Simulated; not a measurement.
# Fe3W: a trial structure relaxed, part 3 of 3

Aim: relax Fe3W from this start, A15 type (Pm-3n, No. 223), and see where it ends.

DFT PBE, scalar-relativistic, plane waves, PAW. Earlier steps stand in the parts before.

## 4. Full relaxation

Input file input.yaml:

```yaml
crystal:
  lattice:
    - [4.6617598739, 0.0, 0.0]
    - [0.0, 4.6617598739, 0.0]
    - [0.0, 0.0, 4.6617598739]
  atoms:
    - { symbol: Fe, position: [0.0, 0.5, 0.25], spin: 2.28 }
    - { symbol: Fe, position: [0.0, 0.5, 0.75], spin: 2.28 }
    - { symbol: Fe, position: [0.25, 0.0, 0.5], spin: 2.28 }
    - { symbol: Fe, position: [0.75, 0.0, 0.5], spin: 2.28 }
    - { symbol: Fe, position: [0.5, 0.75, 0.0], spin: 2.28 }
    - { symbol: Fe, position: [0.5, 0.25, 0.0], spin: 2.28 }
    - { symbol: W, position: [0.0, 0.0, 0.0], spin: -0.46 }
    - { symbol: W, position: [0.5, 0.5, 0.5], spin: -0.46 }
basis:
  ecutwfc: 420
kpoints:
  mp_grid: { grid: [8, 8, 8] }
hamiltonian:
  xc: pbe
scf:
  occupations: { method: gaussian, width: 0.1 }
output:
  forces: true
  stress: true
  eigenvalues: true
  populations: true
  write_density: true
  write_potential: true
  elf: true
  volumetric_format: npy
magnetization:
  spin_polarized: true
relax:
  adjacent_minimum: "off"
  f_tol: 0.01
  max_steps: 80
  cell: { stress_tol: 0.05 }
```

Started as:

```
$ dft run input.yaml --threads 1 --pin off --max-ram 2560MiB --backend cpu --events-out ev --progress --plain --runs-dir out
```

Standard output:

```text
Warning: RAYON_NUM_THREADS=1 ignored (pool sized by the plan → 1); use --threads N
Engine: dft, aarch64-unknown-linux-gnu
Pseudopotentials: kind: paw
Pseudopotential: Fe, paw, valence charge 16, recommended cutoff 420 eV (normal), Fe.paw
Pseudopotential: W, paw, valence charge 14, recommended cutoff 420 eV (normal), W.paw
Functional definition: PBE
  parameter kappa = 0.804
  parameter beta = 0.06672455060314922
  exchange = pbe_x(kappa = kappa, mu = beta*pi^2/3)
  correlation = pbe_c(beta = beta)
Crystal: 8 atoms, lattice volume = 101.309 Å³
Basis set: ecut = 420 eV, 1935 PW (Γ), exchange–correlation on 64×64×64 points (8 copies of the dense FFT grid, shifted against one another)
Bands: 84, of which v1, the nominal top of the filled ones, is band 62 counted from 1 (61 counted from 0)
Symmetry: 48 space group operations
Space group: Pm-3n (ITA 223), of the structure as read, at distance tolerance 4.7e-5 Å
Magnetic group: BNS 223.104 (UNI 1606), of the structure as read, at distance tolerance 4.7e-5 Å
k-points: 35 of 512
Non-local potential: Fe, projectors of the file, l = 0: 3, l = 1: 2, l = 2: 3, l = 3: 1
Non-local potential: W, projectors of the file, l = 0: 3, l = 1: 2, l = 2: 2, l = 3: 1
PAW form: soft (Blöchl's): semilocal exchange-correlation on the pseudo side does not see the compensation charge
PAW one-centre angular grid: Fe, 590 points (default); XC on 64 Gauss nodes
PAW one-centre angular grid: W, 590 points (default); XC on 64 Gauss nodes
Initial density: superposition of atomic densities (chi_scale 0.1, normalization cell, long waves kept (reshape's long-wave potential 0.00 eV rms))
Starting moments: Σ|m| = 14.6 μB on 8 of 8 sites
Initial wavefunctions: pseudopotential atomic-orbital guess
Functional: x = pbe(κ = 0.804, μ = 0.2195149727645171), c = pbe(β = 0.06672455060314922)
SCF iter   1: F=—  HF=-47649.490822 eV  |F-HF|=—  |Δ(HF+E_count)|=         —  Δρ=4.87e-2 (↑3.10e-2 ↓4.87e-2)  dr2=6.49e0  dr2_m=3.91e-1  M=11.671 μB ∫|m|=13.939 μB  β_m=0.30  ethr=3.10e-3  ⟨swp⟩=5.7  Hψ=17819  notcnv=0  defer=64
Mixer restart at iter 1: flushing history
preconditioner: auto → Kerker (q_TF=auto, 2.822 Å⁻¹)  [metal: Δε(μ)=0.023 eV  Ē_g=6.526 eV  σ=0.100 eV  W_gap=0.13  n_scr=32 (ndim 8)  ℏωp=28.6 eV  f_vac=0.000  D(μ)=2.83/eV (n_scr^D=18)]
spin=Collinear: Kerker preconditioning applied to the charge; magnetization (m = ρ↑ − ρ↓) channel mixes plain (no charge-response kernel on spin).
SCF iter   2: F=—  HF=-47649.805342 eV  |F-HF|=—  |Δ(HF+E_count)|=   3.15e-1  Δρ=3.31e-2 (↑2.74e-2 ↓3.31e-2)  dr2=4.56e0  dr2_m=2.38e-1  M=11.603 μB ∫|m|=14.002 μB  β_m=0.65  ethr=3.10e-3  ⟨swp⟩=2.0  Hψ=7605  notcnv=0  defer=688
SCF iter   3: F=—  HF=-47652.283270 eV  |F-HF|=—  |Δ(HF+E_count)|=    2.48e0  Δρ=1.72e-2 (↑1.72e-2 ↓1.25e-2)  dr2=5.09e-1  dr2_m=1.67e-2  M=11.305 μB ∫|m|=13.949 μB  β_m=0.60  ethr=3.10e-3  ⟨swp⟩=3.0  Hψ=10004  notcnv=0  defer=697
SCF iter   4: F=—  HF=-47652.045973 eV  |F-HF|=—  |Δ(HF+E_count)|=   2.37e-1  Δρ=4.80e-3 (↑3.38e-3 ↓4.80e-3)  dr2=5.16e-2  dr2_m=4.14e-3  M=11.247 μB ∫|m|=13.989 μB  β_m=0.71  ethr=4.11e-4  ⟨swp⟩=3.0  Hψ=10495  notcnv=0  defer=692
SCF iter   5: F=—  HF=-47652.196585 eV  |F-HF|=—  |Δ(HF+E_count)|=         —  Δρ=3.88e-3 (↑3.88e-3 ↓3.44e-3)  dr2=5.08e-2  dr2_m=6.75e-4  M=11.226 μB ∫|m|=14.002 μB  β_m=0.71  ethr=4.16e-5  ⟨swp⟩=2.0  Hψ=10645  notcnv=0  defer=692
Mixer restart at iter 5: flushing history
SCF iter   6: F=—  HF=-47652.234981 eV  |F-HF|=—  |Δ(HF+E_count)|=   3.84e-2  Δρ=1.83e-3 (↑1.83e-3 ↓1.63e-3)  dr2=1.22e-2  dr2_m=7.93e-4  M=11.247 μB ∫|m|=14.062 μB  β_m=0.72  ethr=4.09e-5  ⟨swp⟩=2.3  Hψ=9386  notcnv=0  defer=692
SCF iter   7: F=—  HF=-47652.233769 eV  |F-HF|=—  |Δ(HF+E_count)|=   1.21e-3  Δρ=1.58e-3 (↑1.44e-3 ↓1.58e-3)  dr2=1.31e-2  dr2_m=2.45e-5  M=11.241 μB ∫|m|=14.055 μB  β_m=0.77  ethr=9.84e-6  ⟨swp⟩=2.0  Hψ=9164  notcnv=0  defer=692
SCF iter   8: F=—  HF=-47652.227306 eV  |F-HF|=—  |Δ(HF+E_count)|=   6.46e-3  Δρ=1.53e-3 (↑1.53e-3 ↓1.29e-3)  dr2=6.57e-3  dr2_m=4.51e-5  M=11.252 μB ∫|m|=14.085 μB  β_m=0.83  ethr=9.84e-6  ⟨swp⟩=2.0  Hψ=8929  notcnv=0  defer=692
SCF iter   9: F=—  HF=-47652.230836 eV  |F-HF|=—  |Δ(HF+E_count)|=   3.53e-3  Δρ=7.54e-4 (↑7.54e-4 ↓6.36e-4)  dr2=1.61e-3  dr2_m=1.24e-5  M=11.247 μB ∫|m|=14.072 μB  β_m=0.91  ethr=5.30e-6  ⟨swp⟩=1.8  Hψ=7028  notcnv=0  defer=692
SCF iter  10: F=—  HF=-47652.231709 eV  |F-HF|=—  |Δ(HF+E_count)|=   8.73e-4  Δρ=1.49e-4 (↑1.47e-4 ↓1.49e-4)  dr2=8.81e-5  dr2_m=5.02e-7  M=11.243 μB ∫|m|=14.062 μB  β_m=0.96  ethr=1.30e-6  ⟨swp⟩=2.0  Hψ=7971  notcnv=0  defer=692
SCF iter  11: F=—  HF=-47652.231774 eV  |F-HF|=—  |Δ(HF+E_count)|=   6.46e-5  Δρ=1.97e-5 (↑1.97e-5 ↓1.94e-5)  dr2=1.58e-6  dr2_m=7.58e-9  M=11.243 μB ∫|m|=14.060 μB  β_m=0.98  ethr=7.11e-8  ⟨swp⟩=2.0  Hψ=8000  notcnv=0  defer=692
SCF iter  12: F=—  HF=-47652.231774 eV  |F-HF|=—  |Δ(HF+E_count)|=   5.68e-7  Δρ=2.37e-6 (↑1.71e-6 ↓2.37e-6)  dr2=2.59e-8  dr2_m=6.60e-10  M=11.242 μB ∫|m|=14.060 μB  β_m=0.99  ethr=1.28e-9  ⟨swp⟩=2.0  Hψ=8115  notcnv=0  defer=692
SCF iter  13: F=-47652.231774 eV  HF=-47652.231774 eV  |F-HF|=1.12e-8  |Δ(HF+E_count)|=   7.47e-9  Δρ=1.76e-6 (↑1.43e-6 ↓1.76e-6)  dr2=1.22e-8  dr2_m=3.55e-11  M=11.243 μB ∫|m|=14.060 μB  ethr=2.09e-11  ⟨swp⟩=11.9  Hψ=37642  notcnv=0
SCF 1 converged in 13 iterations: F = -47652.231774 eV  dr2 = 1.22e-8
relax step   1: F+E_penalty+E_count = -47652.23177428 eV  Δ(F+E_penalty+E_count) = +0.000e0 eV  max|allowed force component| = 3.151e-17 eV/Å  Δτ_max = 0.0000 Å  P = -0.051 GPa  Ω = 101.309 Å³  (13 SCF iters, dr2 threshold 1.00e-7 eV, accepted)
[... 15 lines left out ...]
relax step   2: F+E_penalty+E_count = -47652.23179072 eV  Δ(F+E_penalty+E_count) = -1.644e-5 eV  max|allowed force component| = 1.047e-16 eV/Å  Δτ_max = 0.0000 Å  P = +0.003 GPa  Ω = 101.285 Å³  energy of the carried Pulay correction = +1.283e-5 eV  (7 SCF iters, dr2 threshold 6.41e-9 eV, accepted)
[... 11 lines left out ...]
relax step   3: F+E_penalty+E_count = -47652.23179072 eV  Δ(F+E_penalty+E_count) = -2.619e-10 eV  max|allowed force component| = 4.163e-17 eV/Å  Δτ_max = 0.0000 Å  P = +0.002 GPa  Ω = 101.285 Å³  stress off target by 2.15e-3 GPa  SCF on the basis re-selected at this cell (its energy is not comparable with the rows above)  (5 SCF iters)
basis re-selected at this cell: Δ(F+E_penalty+E_count) = -2.619e-10 eV, ΔP = -0.000 GPa vs the last step (what re-selecting the basis moved, of the pressure what is left beyond the Pulay correction that the steps carried, after the strain that the cell walked since its last selection, with what the two solves' SCF thresholds leave and, on support functions, any second-order correction that the steps lacked; it is no measure of the basis error at this ecutwfc). This SCF's stress stands 2.15e-3 GPa from its target on what of the cell is left free (relax.cell.stress_tol is 5.00e-2 GPa) and its largest allowed force component is 4.16e-17 eV/Å (relax.f_tol is 1.00e-2 eV/Å): within both
SCF converged after 5 iterations
Magnetization: 11.2412 μB (67.6206 up, 56.3794 down)
Absolute magnetization: 14.0561 μB (∫|ρ↑−ρ↓|, with the PAW one-centre terms)
Spin contamination: 0.5839 ħ² per cell (⟨S²⟩ above its minimum at these occupations)
Per-site moments (μB) at R_I (Å): [(2.0623284319743473, 0.9614117907725199), (2.0623284319743482, 0.9614117907725199), (2.062328431974347, 0.9614117907725199), (2.062328431974347, 0.9614117907725199), (2.0623284319743465, 0.9614117907725199), (2.0623284319743465, 0.9614117907725199), (-0.430163082085536, 1.0748910592685799), (-0.430163082085536, 1.0748910592685799)]
Free energy (F): -47652.231791 eV
Harris-Foulkes:  -47652.231791 eV  (|F-HF|=1.46e-11)
Internal energy: -47652.212763 eV  (E = F + TS)
E sigma→0 (E₀):  -47652.222277 eV
Entropy (-TS):   -0.019028 eV (-2.378 meV/atom)
Fermi energy:    19.602636 eV
--- Per-component energies (eV) ---
  E_band       = -1437.101732
  E_kinetic    = 3006.251178
  E_local      = -14209.771451  (includes V_loc(G=0)·N_el)
  E_nonlocal   = 1305.578761
  E_hartree    = 5944.818741
  E_xc         = -1242.152584
  E_vxc        = -1389.712583  (∫ρ·V_xc dr)
  E_paw        = -25319.916638  (= ΣΔE_a)
  E_vpaw       = -2039.089387  (= ΣTr[D̂ρ^β])
  E_aug_tail   = 0.004505  (compensation charges beyond the density's cutoff)
  E_ewald      = -17137.025275
  E_smearing   = -0.019028  (= −TS)
  E_closure    = 0.000000  (closes the sum)
  Σ components = -47652.231791   (vs F -47652.231791, Δ=0.00e0)
--- Forces (eV/Å), atoms counted from 1 ---
  atom   1  Fe    -0.00000000     0.00000000    -0.00000000
  atom   2  Fe     0.00000000    -0.00000000     0.00000000
  atom   3  Fe     0.00000000    -0.00000000     0.00000000
  atom   4  Fe     0.00000000     0.00000000    -0.00000000
  atom   5  Fe    -0.00000000     0.00000000    -0.00000000
  atom   6  Fe     0.00000000     0.00000000    -0.00000000
  atom   7  W      0.00000000     0.00000000     0.00000000
  atom   8  W      0.00000000     0.00000000     0.00000000
  max |Σ_I F_I| component: 3.70e-17 eV/Å
--- Stress (GPa, compression-positive) ---
        0.002150      -0.000000      -0.000000
       -0.000000       0.002150      -0.000000
       -0.000000      -0.000000       0.002150
  P = ⅓ Tr σ = 0.0022 GPa (0.022 kbar)
--- Band table (eV; the first three rows and the last of 70) ---
  k-point 0 ↑: bands = ["-68.6275", "-68.6131", "-68.6131", "-68.5541", "-68.5541", "-68.5541", "-54.1958", "-54.1956", "-34.8448", "-34.8448", "-34.8130", "-34.7164", "-34.7164", "-34.7164", "-34.6419", "-34.6419", "-34.6419", "-34.6372", "-34.6372", "-34.6372", "-34.6158", "-34.6158", "-34.6158", "-34.3705", "-34.3705", "-34.3705", "-18.4225", "-18.4225", "-18.4225", "-18.4116", "-18.4116", "-18.4116", "10.7517", "14.4026", "14.4026", "15.2432", "15.5405", "15.5405", "15.5405", "15.6697", "15.6697", "15.6697", "15.9232", "16.1994", "16.3968", "16.3968", "16.3968", "16.7302", "16.7302", "17.1227", "17.1227", "17.2683", "17.2683", "17.2683", "18.1406", "18.1406", "18.1406", "18.2181", "18.2181", "18.2181", "18.2483", "18.2483", "18.3107", "18.3107", "18.3107", "20.3609", "20.3609", "20.3609", "20.4280", "20.4280", "20.4280", "20.4866", "20.4866", "20.9569", "20.9569", "20.9569", "22.8061", "26.5233", "26.5233", "28.3648", "28.3648", "28.3648", "28.7634", "28.7634"]
[... 3 lines left out ...]
--- Relaxed structure (2 steps of the walk, 2 accepted, 1 SCFs on fresh bases) ---
  F+E_penalty+E_count = -47652.23179072 eV   max|allowed force component| = 4.163e-17 eV/Å   (the final SCF, on the basis selected at the relaxed cell)
  cell:  # Å, volume = 101.2853 Å³
    - [4.661390500715248, 6.018531076210112e-36, -5.015442563508426e-36]
    - [1.0030885127016853e-35, 4.661390500715248, 1.504632769052528e-36]
    - [-1.0030885127016853e-36, 1.504632769052528e-36, 4.661390500715248]
  atoms:
    - { symbol: Fe, position: [-9.79040717722427e-36, 0.5, 0.25] }
    - { symbol: Fe, position: [-2.011874881473559e-35, 0.5, 0.75] }
    - { symbol: Fe, position: [0.25, 2.904846085550059e-35, 0.5] }
    - { symbol: Fe, position: [0.75, 8.822125148707584e-36, 0.5] }
    - { symbol: Fe, position: [0.5, 0.75, -4.8952035886121364e-36] }
    - { symbol: Fe, position: [0.5, 0.25, 1.1888351572343758e-35] }
    - { symbol: W, position: [2.635878855406535e-35, -2.1517378411481955e-37, -1.45242304277503e-36] }
    - { symbol: W, position: [0.5, 0.5, 0.5] }
--- Löwdin populations: 8 sites ---
  site symbol       q [e]    m [muB]
     0     Fe     15.7739     2.1315
     1     Fe     15.7739     2.1315
     2     Fe     15.7739     2.1315
     3     Fe     15.7739     2.1315
     4     Fe     15.7739     2.1315
     5     Fe     15.7739     2.1315
     6      W     13.9542    -0.6406
     7      W     13.9542    -0.6406
  spilling = 0.011680 (of n_electrons = 124.000000)
```

It took 3.1 min on 1 thread of Arm Neoverse V1, shared host; peak memory 0.74 GiB.

The steps of the relaxation:

| step | energy from step 1 (eV/cell) | largest force component (eV/Å) | pressure (GPa) | volume (Å³) |
| --- | --- | --- | --- | --- |
| 1 | 0.0000 | 0.0000 | -0.05 | 101.31 |
| 2 | 0.0000 | 0.0000 | 0.00 | 101.29 |
| 3 | 0.0000 | 0.0000 | 0.00 | 101.29 |

Step 1 is the start. Step 3 repeats the geometry before it on a plane-wave basis chosen anew for that cell, so its energy need not be comparable with the rows above.

|  | before | after | change |
| --- | --- | --- | --- |
| a (Å) | 4.662 | 4.661 | 0.0 % |
| b (Å) | 4.662 | 4.661 | 0.0 % |
| c (Å) | 4.662 | 4.661 | 0.0 % |
| volume (Å³/atom) | 12.66 | 12.66 | 0.0 % |
| shortest distance (Å) | 2.331 | 2.331 | 0.0 % |
| space group (0.01 Å) | Pm-3n | Pm-3n | same |

Forces and stress were held to the start's 48 operations: a distortion of lower symmetry was not tested.

Per atom:

```
atom  moment in the atom's sphere (μB)  Löwdin electrons
 Fe1                              2.06             15.77
 Fe2                              2.06             15.77
 Fe3                              2.06             15.77
 Fe4                              2.06             15.77
 Fe5                              2.06             15.77
 Fe6                              2.06             15.77
  W7                             -0.43             13.95
  W8                             -0.43             13.95
```

The Löwdin counts miss 1.45 of the 124 electrons, which the atomic orbitals do not span, so they are no charges.

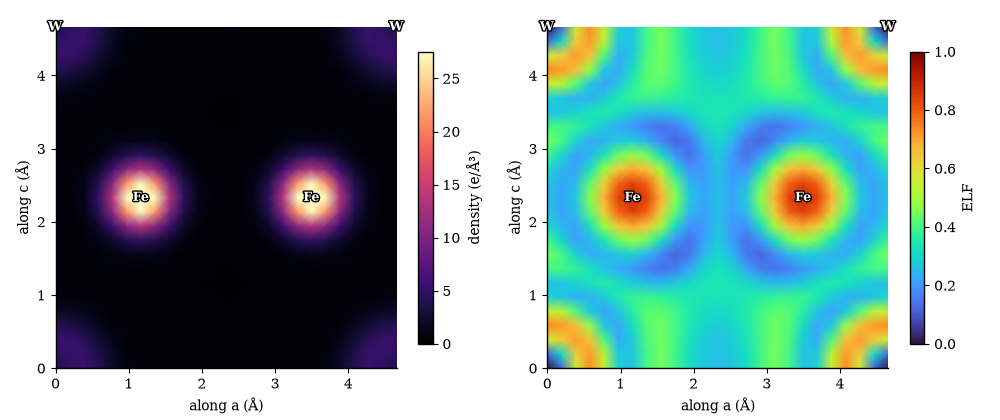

Density (left) and ELF (right) in a lattice plane of the grid's cell (edges 4.66 and 4.66 Å, at 0.000 of the third edge), which holds Fe and W. Only atoms in the plane are labelled; the density scale stops at 27.54 e/Å³. Both are smooth fields of the valence electrons: close to the nuclei they are not physical.

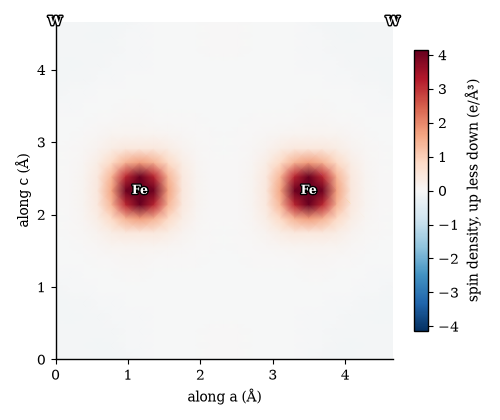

Spin density in a lattice plane of the grid's cell (edges 4.66 and 4.66 Å, at 0.000 of the third edge), which holds Fe and W.

## 5. A run with other settings

Changes to input.yaml since step 4:

```diff
@@ -2,5 +2,5 @@
   lattice:
-    - [4.6617598739, 0.0, 0.0]
-    - [0.0, 4.6617598739, 0.0]
-    - [0.0, 0.0, 4.6617598739]
+    - [4.6613905007, 0.0, 0.0]
+    - [0.0, 4.6613905007, 0.0]
+    - [0.0, 0.0, 4.6613905007]
   atoms:
@@ -22,17 +22,8 @@
   occupations: { method: gaussian, width: 0.1 }
+  max_iter: 80
 output:
   forces: true
+  eigenvalues: true
   stress: true
-  eigenvalues: true
-  populations: true
-  write_density: true
-  write_potential: true
-  elf: true
-  volumetric_format: npy
 magnetization:
-  spin_polarized: true
-relax:
-  adjacent_minimum: "off"
-  f_tol: 0.01
-  max_steps: 80
-  cell: { stress_tol: 0.05 }
+  spin_polarizeds: true
```

Started as:

```
$ dft run input.yaml --threads 1 --pin off --max-ram 2560MiB --backend cpu --events-out ev --progress --plain --runs-dir out
```

Standard output:

```text
Error: YAML parse error: error: line 29 column 3: unknown field `spin_polarizeds`, expected one of spin_polarized, noncollinear, spin_orbit, initial_magnetization, per_species, retry_lost_moments, magnetic_field, spin_locking, spin_spiral
  --> <input>:29:3
   |
27 |   stress: true
28 | magnetization:
29 |   spin_polarizeds: true
   |   ^ unknown field `spin_polarizeds`, expected one of spin_polarized, noncollinear, spin_orbit, initial_magnetization, per_species, retry_lost_moments, magnetic_field, spin_locking, spin_spiral
```

Wall time 0.02 s (1 thread of Arm Neoverse V1, shared host); peak memory 0.022 GiB.

## 6. Diagnosis

Nothing was computed: the input was turned down at the start. It says: «line 29 column 3: unknown field `spin_polarizeds`, expected one of spin_polarized, noncollinear, spin_orbit, initial_magnetization, ...»

The suspect setting: magnetization.spin_polarizeds is true. The parser met a name that isn't among its keywords: a slip in spelling.

Fix: write the keyword in its listed form.

## 7. Results

What follows sums up all 3 parts. Changes of volume or cell count from the first structure of part 1.

Formation energies count from the elements, computed with the same settings in runs not shown here.

| quantity | value |
| --- | --- |
| cell | a = 4.661 Å, b = 4.661 Å, c = 4.661 Å, α = 90.00°, β = 90.00°, γ = 90.00° |
| space group | Pm-3n (No. 223) |
| volume | 12.66 Å³/atom |
| gap on the mesh | none (metal) |
| formation energy from the elements | +0.042 eV/atom |
| largest moment | 2.06 μB |

The space group stayed Pm-3n, and from the first guess the volume went from 12.22 to 12.66 Å³/atom. The formation energy of +0.04 eV/atom is positive, so the elements lie lower than this structure; another structure of the compound can lie lower. The runs treat W without spin-orbit coupling.
